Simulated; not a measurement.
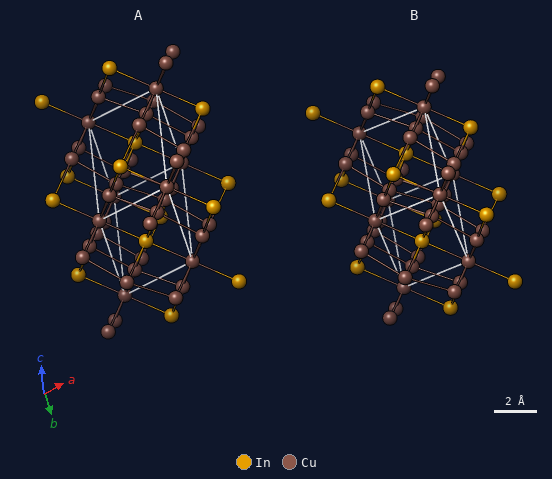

Two geometries of a crystal of InCu$_{5}$ (a generated structure, set up in I4/mmm) (coarse preliminary run), drawn at one scale. One is the start of a relaxation, the other its converged end. Style: ball-and-stick. Shown: the cell of the calculation, from a free direction.

All numbers below come from DFT PBE, scalar-relativistic, plane waves, PAW. Settings: plane-wave cutoff 420 eV; k-point mesh 4 × 4 × 4; occupations gaussian; smearing width 0.1 eV; no spin polarisation; cell and atoms relaxed; force threshold 0.04 eV/Å; at most 70 steps.

Q: Which of the two is the end point?

A: Structure A is the relaxed one. After 8 accepted moves (10 points after the start) the energy has fallen by 4.382 eV per cell of the calculation. Largest force component: 2.8 eV/Å at the start, 0.0051 eV/Å at the end. The pressure goes from 41.57 to −0.06 GPa. At 2 points the geometry stayed and the basis and grid were re-selected for the new cell (energy shift of 0.138 eV per cell of the calculation at most each time). The largest moves relative to the cell, 0.070 Å, are those of Cu atoms. In stays in place. Cell: a = b = c 4.922 → 5.543 Å (+12.6 %), α 104.2° → 101.2°, β 104.2° → 101.2°, γ 120.6° → 127.8°. Volume +35.5 %. Among the contacts that change: Cu–Cu 1.946 → 2.336 Å, Cu–In 2.329 → 2.642 Å, Cu–Cu 2.469 → 2.458 Å. Among the angles between lasting bonds that change: Cu–Cu–Cu 162.2° → 165.7°. The space group stays I4/mmm (No. 139). The run took 110 s on 1 thread of Intel(R) Xeon(R) Processor @ 2.50GHz (Skylake/Cascade Lake), with other jobs on the host, peak memory 0.47 GiB.
